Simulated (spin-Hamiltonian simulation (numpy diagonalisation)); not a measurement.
# Ti³⁺: spin levels against field

Levels of a spin Hamiltonian for Ti³⁺ with the field along z. Spin S = 1/2; g = 1.9192, 1.9716 and 1.9412 along x, y and z; A⊥(⁴⁷Ti) = 12.6 MHz and A∥(⁴⁷Ti) = 82.6 MHz.

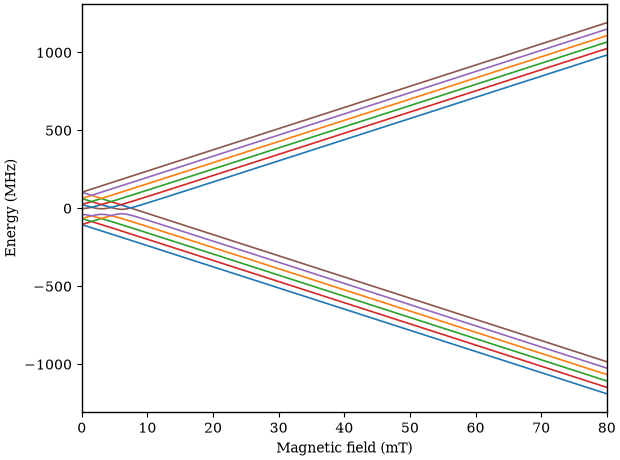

The diagram has 12 levels: 2S + 1 = 2 for the electron spin times 2I + 1 = 6 for the ⁴⁷Ti nucleus. At zero field they fall into seven groups between 0 and 208 MHz above the lowest. The splitting comes from the hyperfine coupling alone. Towards strong fields the slopes approach ±g μ_B/2h = ±13.6 GHz/T. Within each bundle neighbouring levels end up about |A|/2 = 41.3 MHz apart, with A the hyperfine coupling along z.

Unless a measurement is named, the values are calculated.
